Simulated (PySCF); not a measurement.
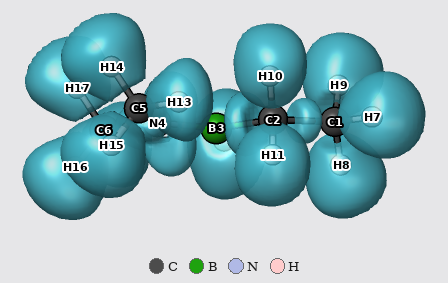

Figure 1: C4H12BN (SMILES CCBN(C)C). Isosurface of the electron localisation function at 0.75 (cyan), seen from one side. Core shells and regions of very low density are left out.

Geometry: GFN2-xTB.

All numbers below come from PBE0/pcSseg-1, SCF density, gas phase, non-relativistic in PySCF 2.14.0.

```xyz
18

C     2.7999    0.3332    0.0035
C     1.3372    0.7239   -0.2137
B     0.3122   -0.4915   -0.0784
N    -1.0347   -0.3462   -0.3563
C    -1.6719    0.8792   -0.7823
C    -1.9942   -1.4226   -0.2499
H     3.4541    1.2015   -0.0708
H     2.9343   -0.1132    0.9861
H     3.1133   -0.3937   -0.7424
H     1.2575    1.1904   -1.2005
H     1.0837    1.5059    0.5098
H     0.6849   -1.5486    0.2724
H    -0.9386    1.6732   -0.8773
H    -2.1658    0.7379   -1.7496
H    -2.4320    1.1871   -0.0563
H    -2.7789   -1.1700    0.4710
H    -2.4723   -1.6081   -1.2177
H    -1.4977   -2.3322    0.0760
```

Question: Identify the bonds, lone pairs and shells in this picture.

Answer: The ELF exceeds this value in one region between bonded B–C atoms (shared pairs), one region between bonded C–C atoms (shared pairs), twelve regions around hydrogen nuclei and one region on N in which the atom's valence shell and bonds are merged. Profiles from the grid: B–N (1.38 Å): the ELF peaks at about 0.95 between the atoms; a short, strongly polar bond. C–N (1.45 Å): the ELF peaks at about 0.95 between the atoms, as expected for a covalent bond.

Cost: the PBE0/pcSseg-1 NMR shielding run behind this (18 atoms in its input) needed 22 s of wall time on one thread of Arm Neoverse V2, with a peak memory of 0.73 GiB. The host was shared with other jobs, which can slow a run.
